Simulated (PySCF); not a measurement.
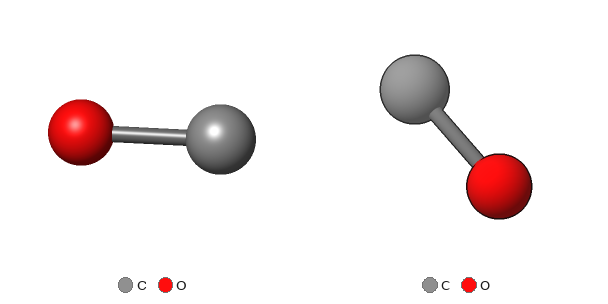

Figure made from data computed with PySCF.

Both panels show the same species.

What does the picture show?

It has 2 atoms: 1 carbon and 1 oxygen (CO). The point group is C∞v.

Cost: the PySCF run behind this (2 atoms in its input) took 1.9 s on 2 threads of Arm Neoverse N1. The host was shared with other jobs.
